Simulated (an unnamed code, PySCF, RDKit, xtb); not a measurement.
# Which structure has the formula CH2F+?

Only the formula CH2F+ is given (charge +1). Aim: find the structure of lowest free energy at 298.15 K, then its properties.

Plan: many cheap relaxations first (GFN2-xTB), then density-functional screening, relaxation at r2SCAN-D4/def2-SVP, vibrations and a final energy. The numbers are computed, not measured.

6 further runs of the same task are left out: 6 set aside as unsound or not needed.

## (1) Possible bonding patterns

A program enumerates the bonding patterns with one Lewis structure each (two rings at most, one unusual centre or charged pair), with their diastereomers. O–O, O–halogen and N–halogen bonds and N–N–N chains are not drawn. That gives 1 candidate.

```
label   SMILES     spin
 c834  [CH2+]F  singlet
```

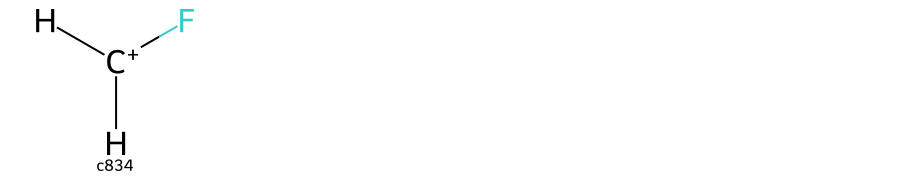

Structural formulas of the candidates.

Candidates are built by distance geometry, with a force field where one applies, in up to four conformers (letters a to d). 16 starts with atoms placed at random are added, to find patterns that the rules miss.

## (2) Cheap relaxation of all starts

All 17 starts are relaxed the same way. One of them, c834a (enumerated, embedded by distance geometry and MMFF94), in full:

Contents of start.xyz:

```xyz
4
c834a
C     -1.306260    -1.414867     2.187121
F     -2.179990    -1.524246     1.184338
H     -0.775623    -2.375055     2.324421
H     -0.897711    -0.426036     2.319147
```

Run with:

```console
$ xtb start.xyz --gfn 2 --opt --chrg 1
```

The log of the run (excerpt; [...] marks lines left out):

```text
* xtb version 6.7.1
[...]
          :  # basis functions                  10          :
[...]
          :  # electrons                        12          :
[...]
          :  Hamiltonian                  GFN2-xTB          :
[...]
          :  net charge                          1          :
          :  unpaired electrons                  0          :
[...]
   *** convergence criteria satisfied after 10 iterations ***
[...]
   *** GEOMETRY OPTIMIZATION CONVERGED AFTER 7 ITERATIONS ***
[...]
   *** convergence criteria satisfied after 3 iterations ***
[...]
         ::                     SUMMARY                     ::
         :::::::::::::::::::::::::::::::::::::::::::::::::::::
         :: total energy              -7.265403372637 Eh    ::
         :: gradient norm              0.000136516809 Eh/a0 ::
         :: HOMO-LUMO gap              2.631323633989 eV    ::
         ::.................................................::
         :: SCC energy                -7.322205089187 Eh    ::
         :: -> isotropic ES            0.170777743943 Eh    ::
         :: -> anisotropic ES         -0.011792442997 Eh    ::
         :: -> anisotropic XC          0.005506132036 Eh    ::
         :: -> dispersion             -0.000356006916 Eh    ::
         :: repulsion energy           0.056801716550 Eh    ::
         :: add. restraining           0.000000000000 Eh    ::
         :: total charge               1.000000000000 e     ::
         :::::::::::::::::::::::::::::::::::::::::::::::::::::
[...]
         6        2.0000           -0.8129948             -22.1227 (HOMO)
         7                         -0.7162954             -19.4914 (LUMO)
[...]
     #   Z          covCN         q      C6AA      α(0)
     1   6          2.629     0.237    23.051     7.853
     2   9          0.785     0.206     7.787     3.296
     3   1          0.922     0.279     0.775     1.377
     4   1          0.922     0.279     0.775     1.377
[...]
     #   Z sym  total        # sym  WBO       # sym  WBO       # sym  WBO
 ---------------------------------------------------------------------------
     1   6      3.444 --     2      1.659     3      0.892     4      0.892
     2   9      1.712 --     1      1.659
     3   1      0.922 --     1      0.892
     4   1      0.922 --     1      0.892
 ---------------------------------------------------------------------------
[...]
molecular dipole:
                 x           y           z       tot (Debye)
 q only:       -2.316      -2.702       3.890
   full:       -2.332      -2.704       3.877      13.396
molecular quadrupole (traceless):
[...]
          | TOTAL ENERGY               -7.265403372637 Eh   |
          | GRADIENT NORM               0.000136516809 Eh/α |
          | HOMO-LUMO GAP               2.631323633989 eV   |
           -------------------------------------------------
[...]
```

## (3) Distinct minima at GFN2-xTB

16 of the 17 relaxations converged; 13 ended on a minimum already found. 3 distinct structures remain:

```
label             start  SMILES after     spin  energy (kcal/mol)
 c593  random and drawn       [CH2+]F  singlet                0.0
 c049            random     [CH][FH+]  singlet               85.6
 c334            random     [CH][FH+]  singlet               87.9
```

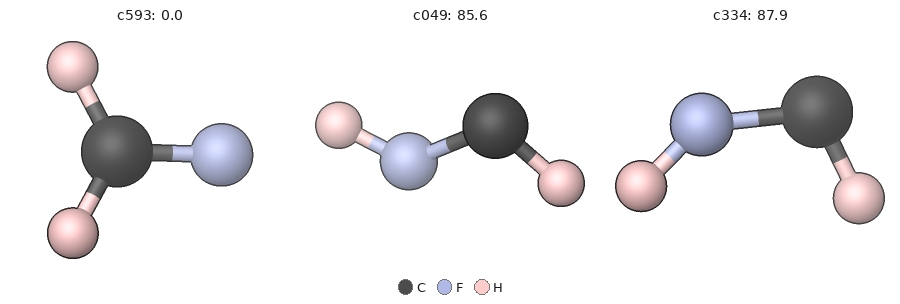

The 3 lowest minima that did not fall apart, with their GFN2-xTB energies in kcal/mol.

## (4) Screening with a density functional

A choice of the minima (the low ones first, few conformers of a pattern, up to a cap) and the lowest that fell apart get a single point at r2SCAN-D4/def2-SVP on the tight-binding geometry, and one at HF/STO-3G for comparison. The lowest singlets are also tried as triplets at the same geometry (label ending in t). The first, c593:

Contents of input.yaml:

```yaml
crystal:
  periodic: [false, false, false]
  atoms:
    - symbol: C
      position_ang: [0.260529, 0.291315, 1.087449]
    - symbol: F
      position_ang: [0.985260, -0.685559, 1.244915]
    - symbol: H
      position_ang: [-0.258941, 0.401855, 0.114351]
    - symbol: H
      position_ang: [0.165862, 1.008948, 1.927056]
basis:
  gaussian: {orbitals: def2-SVP}
total_charge: 1
hamiltonian: {xc: {name: r2SCAN}, dispersion: d4}
scf: {lower_state_search: off}
```

Run with:

```console
$ dft run input.yaml --threads 1 --pin off --max-ram 2610MiB --events-out events.jsonl --progress --plain --runs-dir runs
```

The log of the run:

```text
Warning: RAYON_NUM_THREADS=1 ignored (pool sized by the plan → 1); use --threads N
Functional definition: r2SCAN
  name "r2SCAN"
  parameter k0 = 0.174
  parameter k1 = 0.065
  parameter a1 = 4.9479
  exchange = r2scan_x(k0 = k0, k1 = k1, a1 = a1)
  correlation = r2scan_c
these checks for a lower state are left out or cut short: stability, starts, cluster_reference, orbital_swaps, neighbouring_geometries, increment
422 factors; their error is unknown
mean field evaluation 1: about -3764.1810 eV, gradient 6.3e1 eV
mean field evaluation 2: about -3738.0157 eV, gradient 1.4e2 eV
mean field evaluation 4: about -3770.4144 eV, gradient 3.8e0 eV
mean field evaluation 8: about -3770.4220 eV, gradient 1.8e-2 eV
mean field -3770.42198776 eV, -138.5604523664 hartree, gradient 4.5e-6 eV, S^2 0.000000; 0 other end points of the search recorded, 0 dependent functions left out
reference -3770.42199222 eV, -138.5604525304 hartree; 8, 8 occupied and 30, 30 virtual orbitals, 422 factors
Total energy: -3770.42518288 eV, -138.5605697847 hartree
Checks for a lower state left out: stability, starts, cluster_reference, orbital_swaps, neighbouring_geometries, increment
```

Run time: 0.64 s. Hardware: 1 thread of Arm Neoverse V1, shared host.

Relative energies in kcal/mol, each column from its lowest structure that stays in one piece:

```
label     SMILES     spin  GFN2-xTB  HF/STO-3G  r2SCAN-D4/def2-SVP
 c593    [CH2+]F  singlet       0.0        0.0                 0.0
c593t    [CH2+]F  triplet         –          –                98.6
c049t  [CH][FH+]  triplet         –          –                99.7
 c049  [CH][FH+]  singlet      85.6       79.8               107.0
 c334  [CH][FH+]  singlet      87.9       88.3               112.5
```

## (5) Refinement at r2SCAN-D4/def2-SVP

3 candidates are relaxed at r2SCAN-D4/def2-SVP (chosen among the lowest in one piece, with other spins of them). The first, c593:

Edit input.yaml of step 4 so:

```diff
@@ -12,5 +12,13 @@
 basis:
-  gaussian: {orbitals: def2-SVP}
+  gaussian:
+    orbitals: def2-SVP
 total_charge: 1
-hamiltonian: {xc: {name: r2SCAN}, dispersion: d4}
-scf: {lower_state_search: off}
+magnetization:
+  spin_polarized: false
+hamiltonian:
+  xc: {name: r2SCAN}
+  dispersion: d4
+scf:
+  lower_state_search: "off"
+relax:
+  f_tol: 0.003
```

Run with:

```console
$ dft run input.yaml --threads 1 --pin off --max-ram 2610MiB --events-out events.jsonl --progress --plain --runs-dir runs
```

The log of the run (excerpt; [...] marks lines left out):

```text
Warning: RAYON_NUM_THREADS=1 ignored (pool sized by the plan → 1); use --threads N
[...]
[... 2 set-up lines as earlier in the session ...]
[...]
422 factors; their error is unknown
[...]
mean field -3770.42198768 eV, -138.5604523634 hartree, gradient 1.6e-6 eV, S^2 0.000000; 0 other end points of the search recorded, 0 dependent functions left out
[...]
reference -3770.42199214 eV, -138.5604525274 hartree; 8, 8 occupied and 30, 30 virtual orbitals, 422 factors
relax step   1: F+E_penalty+E_count = -3770.42517833 eV  Δ(F+E_penalty+E_count) = +0.000e0 eV  max|allowed force component| = 2.815e-1 eV/Å  Δτ_max = 0.0000 Å  (12 SCF iters, accepted)
[...]
relax step   5: F+E_penalty+E_count = -3770.42712777 eV  Δ(F+E_penalty+E_count) = -8.186e-8 eV  max|allowed force component| = 4.573e-3 eV/Å  Δτ_max = 0.0000 Å  (6 SCF iters, accepted)
[...]
relax step   6: F+E_penalty+E_count = -3770.42712820 eV  Δ(F+E_penalty+E_count) = -4.285e-7 eV  max|allowed force component| = 2.933e-3 eV/Å  Δτ_max = 0.0001 Å  (7 SCF iters, accepted)
Total energy: -3770.42713266 eV, -138.5606414379 hartree
Atom 0 at     0.256032     0.297515     1.086445 Å, force    -0.002743     0.002931    -0.000037 eV/Å
Atom 1 at     0.982524    -0.681941     1.244279 Å, force    -0.000414     0.000854    -0.000147 eV/Å
Atom 2 at    -0.256750     0.394828     0.108970 Å, force     0.002185    -0.000852     0.002932 eV/Å
Atom 3 at     0.170905     1.006157     1.934077 Å, force     0.000973    -0.002933    -0.002748 eV/Å
Dipole moment:    -0.386492     0.521060    -0.083962 e Å
Checks for a lower state left out: stability, starts, cluster_reference, orbital_swaps, neighbouring_geometries, increment
```

It took 3.9 s on 1 thread of Arm Neoverse V1, shared host.

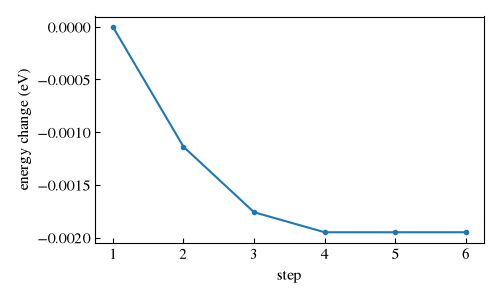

Energy along the run, all evaluated steps.

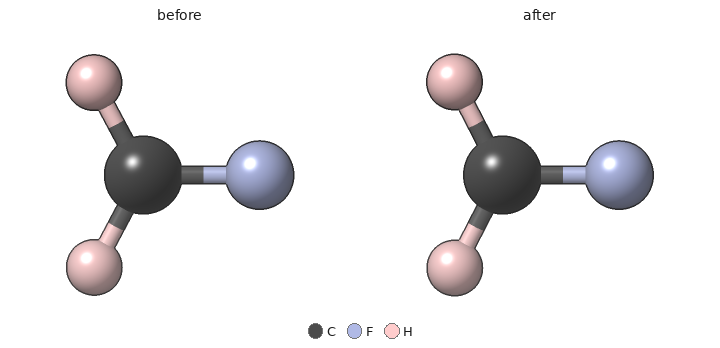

Before and after, at one scale.

After the run. Bond lengths: C1–F2 1.230 Å, C1–H3 1.108 Å, C1–H4 1.108 Å. Angles: F2–C1–H3 117.2°, F2–C1–H4 117.2°, H3–C1–H4 125.7°.

## (6) After refinement

```
label     spin  r2SCAN-D4/def2-SVP (kcal/mol)  r2SCAN-D4/def2-SVP, relaxed (kcal/mol)   time
 c593  singlet                            0.0                                     0.0  3.9 s
c593t  triplet                           98.6                                    84.0   17 s
c049t  triplet                           99.7                                    94.2   33 s
```

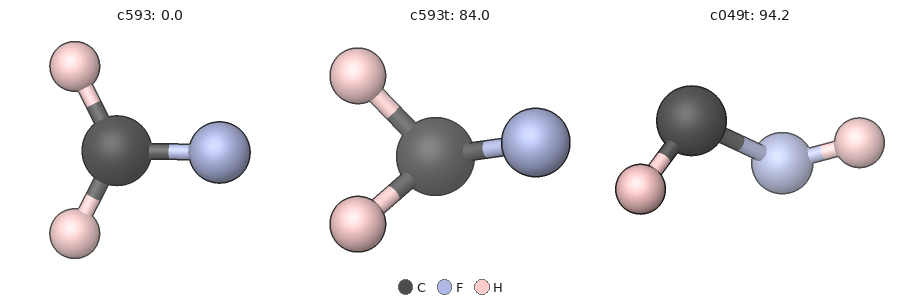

The relaxed structures, with energies at r2SCAN-D4/def2-SVP in kcal/mol.

## (7) Vibrations and thermal terms

The lowest few in one piece go on as finalists. Harmonic vibrations at r2SCAN-D4/def2-SVP test each finalist and give the zero-point energy and the thermal terms. The first, c593:

Contents of input.yaml:

```yaml
crystal:
  periodic: [false, false, false]
  atoms:
    - {symbol: C, position_ang: [0.256032, 0.297515, 1.086445]}
    - {symbol: F, position_ang: [0.982524, -0.681941, 1.244279]}
    - {symbol: H, position_ang: [-0.256750, 0.394828, 0.108970]}
    - {symbol: H, position_ang: [0.170905, 1.006157, 1.934077]}
basis:
  gaussian: {orbitals: def2-SVP}
total_charge: 1
magnetization: {spin_polarized: false, initial_magnetization: 0}
hamiltonian: {xc: r2scan, dispersion: d4}
scf: {lower_state_search: off}
phonons: {}
```

Run with:

```console
$ dft run input.yaml --threads 1 --pin off --max-ram 2610MiB --events-out events.jsonl --progress --plain --runs-dir runs
```

The log of the run (excerpt; [...] marks lines left out):

```text
Warning: RAYON_NUM_THREADS=1 ignored (pool sized by the plan → 1); use --threads N
[... 2 set-up lines as earlier in the session ...]
[...]
422 factors; their error is unknown
[...]
mean field -3770.42393863 eV, -138.5605240596 hartree, gradient 1.4e-6 eV, S^2 0.000000; 0 other end points of the search recorded, 0 dependent functions left out
[...]
reference -3770.42394310 eV, -138.5605242236 hartree; 8, 8 occupied and 30, 30 virtual orbitals, 422 factors
[...]
422 factors; their error is unknown
[...]
mean field -3770.42379496 eV, -138.5605187796 hartree, gradient 1.9e-6 eV, S^2 0.000000; 0 other end points of the search recorded, 0 dependent functions left out
[...]
reference -3770.42379942 eV, -138.5605189437 hartree; 8, 8 occupied and 30, 30 virtual orbitals, 422 factors
[...]
422 factors; their error is unknown
[...]
422 factors; their error is unknown
mean field -3770.42387768 eV, -138.5605218196 hartree, gradient 2.6e-6 eV, S^2 0.000000; 0 other end points of the search recorded, 0 dependent functions left out
[...]
reference -3770.42388214 eV, -138.5605219836 hartree; 8, 8 occupied and 30, 30 virtual orbitals, 422 factors
Total energy: -3770.42713266 eV, -138.5606414380 hartree
Atom 0 at     0.256032     0.297515     1.086445 Å, force    -0.002723     0.002928    -0.000001 eV/Å
Atom 1 at     0.982524    -0.681941     1.244279 Å, force    -0.000422     0.000864    -0.000149 eV/Å
Atom 2 at    -0.256750     0.394828     0.108970 Å, force     0.002172    -0.000850     0.002910 eV/Å
Atom 3 at     0.170905     1.006157     1.934077 Å, force     0.000973    -0.002942    -0.002760 eV/Å
Dipole moment:    -0.386492     0.521060    -0.083962 e Å
Vibrations: 1240.88 1270.68 1437.12 1612.78 3045.27 3223.89 cm⁻¹, zero-point energy 0.733405 eV
Checks for a lower state left out: stability, starts, cluster_reference, orbital_swaps, neighbouring_geometries, increment
```

Run time: 13 s. Hardware: 1 thread of Arm Neoverse V1, shared host.

## (8) Thermal terms of the finalists

At 298.15 K and 1 atm, ideal gas, rigid rotor and harmonic oscillator:

```
label      SMILES     spin  point group  lowest mode (cm⁻¹)  zero-point (kcal/mol)  G − E (kcal/mol)
 c593     [CH2+]F  singlet          C2v                1241                   16.9               3.6
c593t     [CH2+]F  triplet           Cs                 800                   12.4              -2.1
c049t  [CH][FH] ‡  triplet           C1                 203                   13.6              -1.7
```

Chiral structures get −RT ln 2 for their mirror image.

‡ marks the bonded skeleton alone, with all bonds drawn single: no Lewis structure was assigned that passes a check against the bond lengths.

## (9) Last filter: a higher level

Each finalist gets a single point at CCSD(T)/def2-TZVPP.

c593, CCSD(T)/def2-TZVPP:

Contents of input.yaml:

```yaml
crystal:
  periodic: [false, false, false]
  atoms:
    - symbol: C
      position_ang: [0.256032, 0.297515, 1.086445]
    - symbol: F
      position_ang: [0.982524, -0.681941, 1.244279]
    - symbol: H
      position_ang: [-0.256750, 0.394828, 0.108970]
    - symbol: H
      position_ang: [0.170905, 1.006157, 1.934077]
basis:
  gaussian: {orbitals: def2-TZVPP}
total_charge: 1
correlation: {method: ccsd_t, frozen_orbitals: {C: 1, F: 1, H: 0}}
```

Run with:

```console
$ dft run input.yaml --threads 1 --pin off --max-ram 2610MiB --events-out events.jsonl --progress --plain --runs-dir runs
```

The log of the run (excerpt; [...] marks lines left out):

```text
Warning: RAYON_NUM_THREADS=1 ignored (pool sized by the plan → 1); use --threads N
Functional definition: HF
  name "HF"
[...]
556 factors; integrals over basis functions are off by at most 7.4e-4 eV
[...]
mean field -3759.45408864 eV, -138.1573895080 hartree, gradient 2.9e-6 eV, S^2 0.000000; 0 other end points of the search recorded, 0 dependent functions left out
2 core orbitals not correlated: weight in the atoms' cores, before any rotation towards them, 1.000 or more for the frozen orbitals, at most 0.000 for the correlated occupied ones
reference -3759.45408864 eV, -138.1573895080 hartree; 6, 6 occupied and 82, 82 virtual orbitals, 556 factors
second order -10.41774525 eV of doubles, -0.00000000 eV of singles
cycle   1  -10.46127976 eV  change   -4.4e-2 eV  update   8.3e-2
[...]
cycle   9  -10.81164437 eV  change   -4.7e-6 eV  update   6.5e-6
perturbative correction -0.34735795 eV, -0.0127651691 hartree
Total energy: -3770.61309096 eV, -138.5674752794 hartree
```

It took 2.4 s on 1 thread of Arm Neoverse V1, shared host.

## (10) c593t at CCSD(T)/def2-TZVPP

Contents of input.yaml:

```yaml
crystal:
  periodic: [false, false, false]
  atoms:
    - {symbol: C, position_ang: [0.064350, 0.010313, 1.227555]}
    - {symbol: F, position_ang: [1.109013, -0.680935, 1.214313]}
    - {symbol: H, position_ang: [-0.183824, 0.595579, 0.225500]}
    - {symbol: H, position_ang: [0.163171, 1.091602, 1.706403]}
basis:
  gaussian:
    orbitals: def2-TZVPP
correlation:
  method: ccsd_t
  frozen_orbitals: {C: 1, F: 1, H: 0}
magnetization:
  spin_polarized: true
  initial_magnetization: 2
scf:
  omitted_lower_state_checks: [cluster_reference]
total_charge: 1
```

Run with:

```console
$ dft run input.yaml --threads 1 --pin off --max-ram 2610MiB --events-out events.jsonl --progress --plain --runs-dir runs
```

The log of the run (excerpt; [...] marks lines left out):

```text
Warning: RAYON_NUM_THREADS=1 ignored (pool sized by the plan → 1); use --threads N
[... 2 set-up lines as earlier in the session ...]
[...]
559 factors; integrals over basis functions are off by at most 6.9e-4 eV
[...]
mean field -3755.43006026 eV, -138.0095091925 hartree, gradient 4.2e-6 eV, S^2 2.012839; 0 other end points of the search recorded, 0 dependent functions left out
2 core orbitals not correlated: weight in the atoms' cores, before any rotation towards them, 1.000 or more for the frozen orbitals, at most 0.000 for the correlated occupied ones
reference -3755.43006026 eV, -138.0095091925 hartree; 7, 5 occupied and 81, 83 virtual orbitals, 559 factors
second order -10.11062982 eV of doubles, -0.00000000 eV of singles
cycle   1  -10.10944170 eV  change    1.2e-3 eV  update   9.1e-2
[...]
cycle  12  -10.50267463 eV  change   -3.5e-6 eV  update   5.0e-6
perturbative correction -0.37227222 eV, -0.0136807519 hartree
Total energy: -3766.30500712 eV, -138.4091561183 hartree
Checks for a lower state left out: cluster_reference
```

Wall time 4.8 s (1 thread of Arm Neoverse V1, shared host).

## (11) Free energies and the winner

Energies in kcal/mol from c593; G adds the thermal terms to the CCSD(T)/def2-TZVPP energy. The columns left of the relaxed level are at the tight-binding geometries.

```
label      SMILES     spin  r2SCAN-D4/def2-SVP  r2SCAN-D4/def2-SVP, relaxed  HF/def2-TZVPP  MP2/def2-TZVPP  CCSD(T)/def2-TZVPP     G  share at equilibrium     T1
 c593     [CH2+]F  singlet                 0.0                          0.0            0.0             0.0                 0.0   0.0               100.0 %  0.020
c593t     [CH2+]F  triplet                98.6                         84.0           92.8            99.9                99.3  93.7               < 0.1 %  0.027
c049t  [CH][FH] ‡  triplet                99.7                         94.2           80.0           100.8               101.4  96.2               < 0.1 %  0.014
```

‡ marks the bonded skeleton alone, with all bonds drawn single: no Lewis structure was assigned that passes a check against the bond lengths.

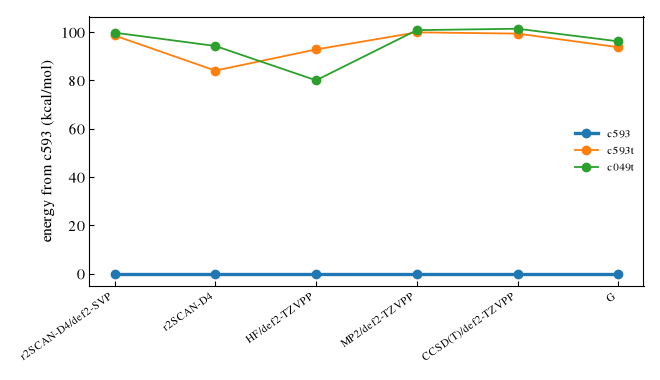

The finalists at each level, measured from c593.

Lowest found: c593, `[CH2+]F`, a singlet of point group C2v. Bond lengths: C1–F2 1.230 Å, C1–H3 1.108 Å, C1–H4 1.108 Å. Angles: F2–C1–H3 117.2°, F2–C1–H4 117.2°, H3–C1–H4 125.7°.

```xyz
4

C     0.2560    0.2975    1.0864
F     0.9825   -0.6819    1.2443
H    -0.2567    0.3948    0.1090
H     0.1709    1.0062    1.9341
```

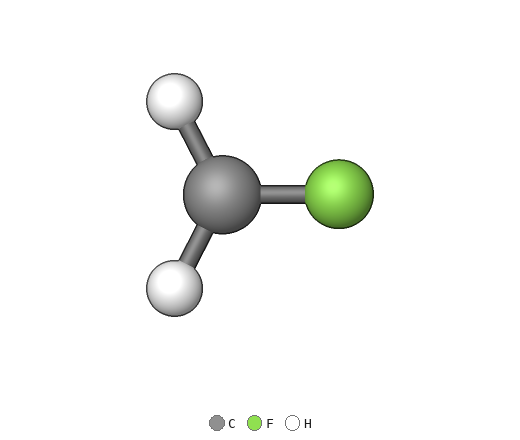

The lowest structure found, seen from a chosen angle (carbon grey, fluorine green, hydrogen white).

## (12) Density, orbitals and dipole (PBE0/def2-TZVPD)

Contents of input.yaml:

```yaml
crystal:
  periodic: [false, false, false]
  atoms:
    - symbol: C
      position_ang: [0.256032, 0.297515, 1.086445]
    - symbol: F
      position_ang: [0.982524, -0.681941, 1.244279]
    - symbol: H
      position_ang: [-0.256750, 0.394828, 0.108970]
    - symbol: H
      position_ang: [0.170905, 1.006157, 1.934077]
basis:
  gaussian:
    orbitals: def2-TZVPD
total_charge: 1
output:
  forces: true
  orbitals: {seedname: orbitals}
hamiltonian:
  xc: {name: PBE0}
magnetization:
  spin_polarized: false
```

Run with:

```console
$ dft run input.yaml --threads 1 --pin off --max-ram 2610MiB --events-out events.jsonl --progress --plain --runs-dir runs
```

The log of the run (excerpt; [...] marks lines left out):

```text
Warning: RAYON_NUM_THREADS=1 ignored (pool sized by the plan → 1); use --threads N
Functional definition: PBE0
  name "PBE0"
[...]
473 factors; their error is unknown
[...]
mean field -3772.96212691 eV, -138.6538007584 hartree, gradient 3.3e-5 eV, S^2 0.000000; 0 other end points of the search recorded, 0 dependent functions left out
[...]
reference -3772.96214900 eV, -138.6538015701 hartree; 8, 8 occupied and 87, 87 virtual orbitals, 473 factors
Total energy: -3772.96214900 eV, -138.6538015701 hartree
Atom 0 at     0.256032     0.297515     1.086445 Å, force    -0.016112     0.020917    -0.002917 eV/Å
Atom 1 at     0.982524    -0.681941     1.244279 Å, force    -0.183032     0.247059    -0.039821 eV/Å
Atom 2 at    -0.256750     0.394828     0.108970 Å, force     0.163861    -0.041910     0.295993 eV/Å
Atom 3 at     0.170905     1.006157     1.934077 Å, force     0.035283    -0.226065    -0.253255 eV/Å
Dipole moment:    -0.386248     0.520729    -0.083908 e Å
```

Wall time 1.2 s (1 thread of Arm Neoverse V1, shared host).

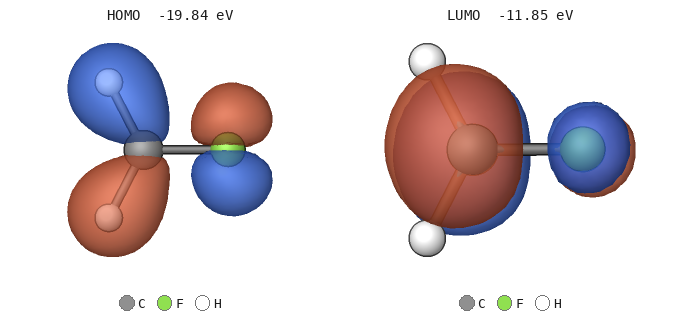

Frontier orbitals of this run, surfaces at ±0.2 Å^-3/2.

[end of part 1 of 2]
